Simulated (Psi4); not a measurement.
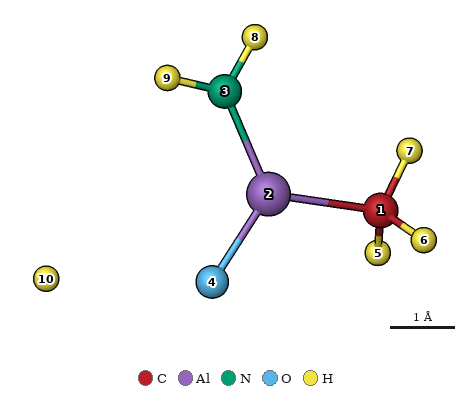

Figure 1. The structure as given in the input (ball-and-stick view, seen at a tilt; atoms are numbered from 1 in the order of the input). Sticks mark near contacts. Bond lengths as drawn: Al–C 1.94 Å, Al–N 1.77 Å, Al–O 1.70 Å, C–H 1.09 Å and H–N 1.01 Å.

# Single-point calculation, with input and output: CH₆AlNO (part 1 of 2)

The run: single-point calculation of CH₆AlNO. Method and program: PBE0/def2-SVP, UKS, dispersion D4 (Psi4 1.11).

Log
```
Psi4 1.11 release

   => Loading Basis Set <=

    Name: DEF2-SVP
    Role: ORBITAL
    Keyword: BASIS

         ---------------------------------------------------------
                                   SCF
                              UHF Reference
                        1 Threads,   1525 MiB Core
         ---------------------------------------------------------

  ==> Geometry <==

    Molecular point group: c1
    Full point group: C1

    Geometry (in Angstrom), charge = 0, multiplicity = 1:

       Center              X                  Y                   Z               Mass
    ------------   -----------------  -----------------  -----------------  -----------------
         C            0.001312641565    -0.010119721229    -1.962538761679    12.000000000000
         AL           0.001312641565    -0.010119721229    -0.021998761679    26.981538530000
         N            0.001312641565    -1.515595058254     0.910609583611    14.003074004430
         O           -0.002782398168     1.490296737671     0.778716408150    15.994914619570
         H            0.835632624217     0.578984671038    -2.353707600911     1.007825032230
         H           -0.914233790000     0.443237255835    -2.353488746538     1.007825032230
         H            0.077396644407    -1.017593463741    -2.378891718296     1.007825032230
         H            0.004783672405    -2.432587038561     0.494517706471     1.007825032230
         H           -0.003435987884    -1.594794816482     1.913960408649     1.007825032230
         H           -0.024994285908     1.820290720900     3.623051629793     1.007825032230

  Running in c1 symmetry.

  Rotational constants: A =      0.20427  B =      0.16319  C =      0.09226 [cm^-1]
  Rotational constants: A =   6123.89129  B =   4892.40602  C =   2765.87571 [MHz]
  Nuclear repulsion =  152.950092206606598

  Charge       = 0
  Multiplicity = 1
  Electrons    = 40
  Nalpha       = 20
  Nbeta        = 20

  ==> Algorithm <==

  SCF Algorithm Type is DF.
  DIIS enabled.
  MOM disabled.
  Fractional occupation disabled.
  Guess Type is SAD.
  Energy threshold   = 1.00e-06
  Density threshold  = 1.00e-06
  Integral threshold = 1.00e-12

  ==> Primary Basis <==

  Basis Set: DEF2-SVP
    Blend: DEF2-SVP
    Number of shells: 44
    Number of basis functions: 90
    Number of Cartesian functions: 94
    Spherical Harmonics?: true
    Max angular momentum: 2

   => Loading Basis Set <=

    Name: (DEF2-SVP AUX)
    Role: JKFIT
    Keyword: DF_BASIS_SCF

  ==> Integral Setup <==

  DFHelper Memory: AOs need 0.030 GiB; user supplied 1.118 GiB.
  SCF_SUBTYPE=INCORE selected. In-core MEM_DF algorithm will be used.
  Using in-core AOs.

  ==> MemDFJK: Density-Fitted J/K Matrices <==

    J tasked:                   Yes
    K tasked:                   Yes
    wK tasked:                   No
    Memory [MiB]:              1144
    Algorithm:                 Core
    Schwarz Cutoff:           1E-12
    Mask sparsity (%):       4.1728
    Fitting Condition:        1E-10

   => Auxiliary Basis Set <=

  Basis Set: (DEF2-SVP AUX)
    Blend: DEF2-UNIVERSAL-JKFIT
    Number of shells: 149
    Number of basis functions: 465
    Number of Cartesian functions: 550
    Spherical Harmonics?: true
    Max angular momentum: 4

  Minimum eigenvalue in the overlap matrix is 1.3730539697E-02.
  Reciprocal condition number of the overlap matrix is 2.5909093882E-03.
    Using symmetric orthogonalization.

  ==> Pre-Iterations <==

  SCF Guess: Superposition of Atomic Densities via on-the-fly atomic UHF (no occupation information).

   -------------------------
    Irrep   Nso     Nmo
   -------------------------
     A         90      90
   -------------------------
    Total      90      90
   -------------------------

  ==> Iterations <==

                           Total Energy        Delta E     RMS |[F,P]|

   @DF-UHF iter SAD:  -410.65289158197731   -4.10653e+02   0.00000e+00
  Mixing beta HOMO/LUMO orbitals (20,21)
   @DF-UHF iter   1:  -411.66345233268675   -1.01056e+00   9.73503e-03 DIIS/ADIIS
   @DF-UHF iter   2:  -411.17822753564849    4.85225e-01   1.41394e-02 DIIS/ADIIS
   @DF-UHF iter   3:  -411.00954616564383    1.68681e-01   1.71584e-02 DIIS/ADIIS
   @DF-UHF iter   4:  -411.98396378861071   -9.74418e-01   4.48006e-03 DIIS/ADIIS
   @DF-UHF iter   5:  -412.09527775369992   -1.11314e-01   3.85430e-03 DIIS/ADIIS
   @DF-UHF iter   6:  -412.14013675845172   -4.48590e-02   2.11242e-03 DIIS/ADIIS
   @DF-UHF iter   7:  -412.15510070743522   -1.49639e-02   1.11917e-03 DIIS/ADIIS
   @DF-UHF iter   8:  -412.16222325996574   -7.12255e-03   3.44041e-04 DIIS/ADIIS
   @DF-UHF iter   9:  -412.16461566072991   -2.39240e-03   4.82986e-04 DIIS/ADIIS
   @DF-UHF iter  10:  -412.16081416245390    3.80150e-03   1.10997e-04 DIIS/ADIIS
   @DF-UHF iter  11:  -412.16092275582253   -1.08593e-04   5.78646e-05 DIIS
   @DF-UHF iter  12:  -412.16100437474665   -8.16189e-05   5.41257e-05 DIIS
   @DF-UHF iter  13:  -412.16109447243690   -9.00977e-05   1.47843e-05 DIIS
   @DF-UHF iter  14:  -412.16110694460889   -1.24722e-05   4.63494e-06 DIIS
   @DF-UHF iter  15:  -412.16110756575222   -6.21143e-07   3.29939e-06 DIIS
   @DF-UHF iter  16:  -412.16110809338193   -5.27630e-07   2.31305e-06 DIIS
   @DF-UHF iter  17:  -412.16110836252710   -2.69145e-07   1.04392e-06 DIIS
   @DF-UHF iter  18:  -412.16110842596964   -6.34425e-08   4.76389e-07 DIIS
  Energy and wave function converged.

    Negative totally symmetric eigenvalue detected: -0.358155
    Wavefunction unstable!
    Lowest UHF->UHF stability eigenvalues:
       A -0.358155

    Rotating orbitals by 0.5 * pi / 2 radians along unstable eigenvector.
    Running SCF again with the rotated orbitals.
   @DF-UHF iter  19:  -412.20635851271328   -4.12206e+02   3.04598e-03 DIIS/ADIIS
   @DF-UHF iter  20:  -412.32323179596864   -1.16873e-01   1.28996e-03 DIIS/ADIIS
   @DF-UHF iter  21:  -412.33749824415423   -1.42664e-02   5.00379e-04 DIIS/ADIIS
   @DF-UHF iter  22:  -412.33971721453196   -2.21897e-03   1.29964e-04 DIIS/ADIIS
   @DF-UHF iter  23:  -412.34000519678193   -2.87982e-04   8.67772e-05 DIIS
   @DF-UHF iter  24:  -412.34019766324400   -1.92466e-04   7.23698e-05 DIIS
   @DF-UHF iter  25:  -412.34039268008092   -1.95017e-04   6.37328e-05 DIIS
   @DF-UHF iter  26:  -412.34062168165042   -2.29002e-04   5.72178e-05 DIIS
   @DF-UHF iter  27:  -412.34101534429840   -3.93663e-04   4.70923e-05 DIIS
   @DF-UHF iter  28:  -412.34128936723698   -2.74023e-04   4.17126e-05 DIIS
   @DF-UHF iter  29:  -412.34140201857656   -1.12651e-04   3.88586e-05 DIIS
   @DF-UHF iter  30:  -412.34151711122166   -1.15093e-04   3.78615e-05 DIIS
   @DF-UHF iter  31:  -412.34171482832568   -1.97717e-04   3.64432e-05 DIIS
   @DF-UHF iter  32:  -412.34228696928409   -5.72141e-04   4.01534e-05 DIIS
   @DF-UHF iter  33:  -412.34227714231571    9.82697e-06   3.27097e-05 DIIS
   @DF-UHF iter  34:  -412.34293088383697   -6.53742e-04   1.60494e-04 DIIS/ADIIS
   @DF-UHF iter  35:  -412.34293075897625    1.24861e-07   1.31124e-04 DIIS/ADIIS
   @DF-UHF iter  36:  -412.34299217198873   -6.14130e-05   1.30983e-04 DIIS/ADIIS
   @DF-UHF iter  37:  -412.34307231081812   -8.01388e-05   1.03043e-04 DIIS/ADIIS
   @DF-UHF iter  38:  -412.34319718668303   -1.24876e-04   7.27393e-05 DIIS
   @DF-UHF iter  39:  -412.34320421758923   -7.03091e-06   9.57237e-05 DIIS
   @DF-UHF iter  40:  -412.34320083882420    3.37877e-06   9.93448e-05 DIIS
   @DF-UHF iter  41:  -412.34322883703942   -2.79982e-05   6.51811e-05 DIIS
   @DF-UHF iter  42:  -412.34325511544625   -2.62784e-05   7.79417e-06 DIIS
   @DF-UHF iter  43:  -412.34325639342023   -1.27797e-06   3.72603e-06 DIIS
   @DF-UHF iter  44:  -412.34325651573471   -1.22314e-07   6.23516e-07 DIIS
    Wavefunction stable under totally symmetric rotations.
    Lowest totally symmetric eigenvalue: 0.007320
    Lowest UHF->UHF stability eigenvalues:
       A 0.007320

    Stability analysis over.

  ==> Post-Iterations <==

   @Spin Contamination Metric:   1.000722205E+00
   @S^2 Expected:                0.000000000E+00
   @S^2 Observed:                1.000722205E+00
   @S   Expected:                0.000000000E+00
   @S   Observed:                0.000000000E+00

    Orbital Energies [Eh]
    ---------------------

    Alpha Occupied:

       1A    -58.434077     2A    -20.575939     3A    -15.525841
       4A    -11.202259     5A     -4.871980     6A     -3.191127
       7A     -3.190092     8A     -3.188595     9A     -1.292923
      10A     -1.091308    11A     -0.913907    12A     -0.640215
      13A     -0.618464    14A     -0.605255    15A     -0.552867
      16A     -0.545760    17A     -0.537891    18A     -0.525762
      19A     -0.434020    20A     -0.402068

    Alpha Virtual:

      21A      0.080305    22A      0.117471    23A      0.133684
      24A      0.192446    25A      0.208800    26A      0.241485
      27A      0.259975    28A      0.263499    29A      0.284321
      30A      0.312327    31A      0.367478    32A      0.490208
      33A      0.556757    34A      0.577413    35A      0.583709
      36A      0.665701    37A      0.697318    38A      0.749140
      39A      0.797839    40A      0.799828    41A      0.831699
      42A      0.872500    43A      0.884691    44A      0.919332
      45A      0.927317    46A      0.934521    47A      0.975946
      48A      1.072148    49A      1.076531    50A      1.117541
      51A      1.126874    52A      1.237546    53A      1.249214
      54A      1.303860    55A      1.328308    56A      1.400044
      57A      1.495684    58A      1.526022    59A      1.555943
      60A      1.612549    61A      1.739986    62A      1.742929
      63A      1.762774    64A      1.817318    65A      1.903603
      66A      2.035740    67A      2.038231    68A      2.061273
      69A      2.130453    70A      2.207483    71A      2.257410
      72A      2.284745    73A      2.488222    74A      2.543972
      75A      2.579677    76A      2.752861    77A      2.768355
      78A      2.837549    79A      2.933647    80A      2.934802
      81A      2.944945    82A      3.031451    83A      3.065727
      84A      3.088960    85A      3.173737    86A      3.290288
      87A      3.296473    88A      3.458015    89A      3.505279
      90A      3.724499

    Beta Occupied:

       1A    -58.434494     2A    -20.537626     3A    -15.525680
       4A    -11.201825     5A     -4.872655     6A     -3.191660
       7A     -3.191041     8A     -3.188900     9A     -1.134800
      10A     -1.090002    11A     -0.912549    12A     -0.637561
      13A     -0.592390    14A     -0.546736    15A     -0.543946
      16A     -0.519426    17A     -0.483579    18A     -0.480724
      19A     -0.432191    20A     -0.401272

    Beta Virtual:

      21A      0.083535    22A      0.113451    23A      0.135608
      24A      0.206408    25A      0.213996    26A      0.244990
      27A      0.260282    28A      0.263935    29A      0.284394
      30A      0.360375    31A      0.369632    32A      0.488730
      33A      0.550290    34A      0.583606    35A      0.584249
      36A      0.625051    37A      0.681311    38A      0.698277
      39A      0.757649    40A      0.799967    41A      0.832909
      42A      0.872726    43A      0.892449    44A      0.920496
      45A      0.928667    46A      0.934877    47A      0.979278
      48A      1.072642    49A      1.087782    50A      1.119526
      51A      1.128398    52A      1.251880    53A      1.284190
      54A      1.327341    55A      1.350599    56A      1.491437
      57A      1.496952    58A      1.555925    59A      1.559298
      60A      1.605273    61A      1.609216    62A      1.617071
      63A      1.669958    64A      1.817349    65A      1.903846
      66A      2.036827    67A      2.038314    68A      2.061591
      69A      2.131515    70A      2.207930    71A      2.257921
      72A      2.285843    73A      2.488878    74A      2.544261
      75A      2.581656    76A      2.753467    77A      2.769370
      78A      2.839814    79A      2.943537    80A      3.031784
      81A      3.051824    82A      3.052882    83A      3.106646
      84A      3.125128    85A      3.218183    86A      3.290567
      87A      3.298214    88A      3.476862    89A      3.531049
      90A      3.724974

    Final Occupation by Irrep:
              A
    DOCC [    20 ]
    SOCC [     0 ]
    NA   [    20 ]
    NB   [    20 ]

  @DF-UHF Final Energy:  -412.34325651573471

   => Energetics <=

    Nuclear Repulsion Energy =            152.9500922066065982
    One-Electron Energy =                -874.3272669365145475
    Two-Electron Energy =                 309.0339182141731840
    Total Energy =                       -412.3432565157347085

  UHF NO Occupations:
  HONO-2 :   18  A 1.9992505
  HONO-1 :   19  A 1.9986539
  HONO-0 :   20  A 1.0658528
  LUNO+0 :   21  A 0.9341472
  LUNO+1 :   22  A 0.0013461
  LUNO+2 :   23  A 0.0007495
  LUNO+3 :   24  A 0.0003152

Computation Completed

Properties will be evaluated at   0.000000,   0.000000,   0.000000 [a0]

Properties computed using the SCF density matrix

 Multipole Moments:

 ------------------------------------------------------------------------------------
     Multipole            Electronic (a.u.)      Nuclear  (a.u.)        Total (a.u.)
 ------------------------------------------------------------------------------------

 L = 1.  Multiply by 2.5417464519 to convert [e a0] to [Debye]
 Dipole X            :          0.0259582           -0.0245317            0.0014264
 Dipole Y            :          1.1601181           -2.0437934           -0.8836753
 Dipole Z            :          0.8016483           -0.9671173           -0.1654691
 Magnitude           :                                                    0.8990351

 ------------------------------------------------------------------------------------

	total time  =          3 seconds =       0.05 minutes

   => Loading Basis Set <=

    Name: DEF2-SVP
    Role: ORBITAL
    Keyword: BASIS

   => PBE0-D4(BJ,EEQ)ATM: Empirical Dispersion <=

        a1 =       0.400856
        a2 =       5.029288
       alp =      16.000000
        s6 =       1.000000
        s8 =       1.200655
        s9 =       1.000000
        ga =       3.000000
        gc =       2.000000
        wf =       6.000000

         ---------------------------------------------------------
                                   SCF
                              UKS Reference
                        1 Threads,   1525 MiB Core
         ---------------------------------------------------------

  ==> Geometry <==

    Molecular point group: c1
    Full point group: C1

    Geometry (in Angstrom), charge = 0, multiplicity = 1:
```

The Psi4 run behind this (10 atoms in its input) took 12 s on one thread of Intel Xeon 6975P-C (Granite Rapids). Command: `psi4 calc.dat calc.out -n 1`. The host was shared with other jobs, which can slow a run.
